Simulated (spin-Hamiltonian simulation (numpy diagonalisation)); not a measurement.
# EPR of a nitrogen-centred radical at 1.1 and 9.3 GHz

Powder spectra of a nitrogen-centred radical, simulated with one spin Hamiltonian at two microwave frequencies and drawn against g in place of the field. Parameters: spin S = 1/2; g⊥ = 2.0056 and g∥ = 2.0022; A(¹⁴N) = 4.61, 12.5 and 103 MHz along x, y and z; one neighbouring C atom with an isotropic coupling of 32.4 MHz and a dipolar one of 8.00 MHz to ¹³C. The lines are 0.2 mT wide (peak to peak).

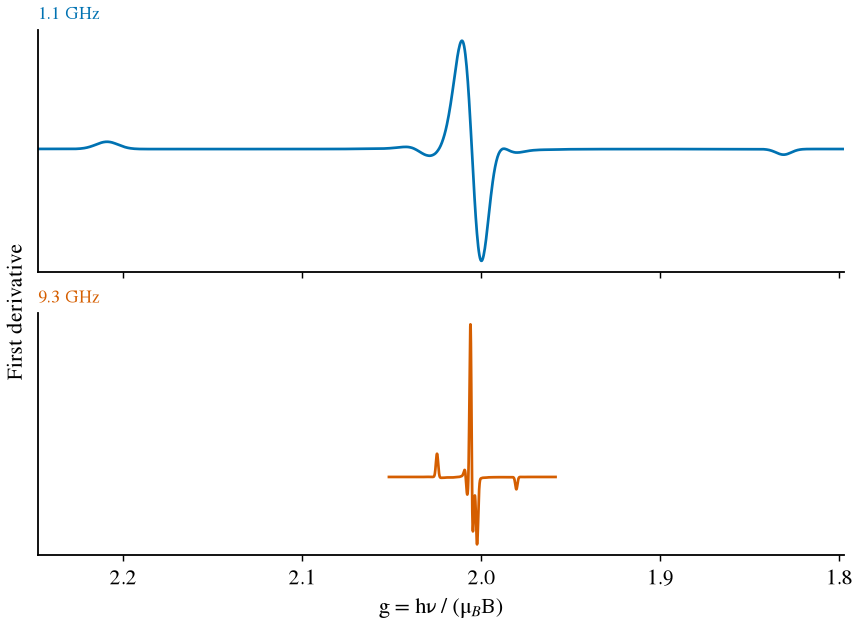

On this scale the two ends of the g tensor, 2.0056 and 2.0022, stay in place. In field they move apart in proportion to the frequency: 0.0665 mT at 1.1 GHz and 0.563 mT at 9.3 GHz. The hyperfine splitting by ¹⁴N is about the same in field at each frequency, so on the g scale it shrinks as the frequency grows. Only 1.1 % of C atoms are ¹³C, so the neighbouring C atom adds no more than weak satellites.
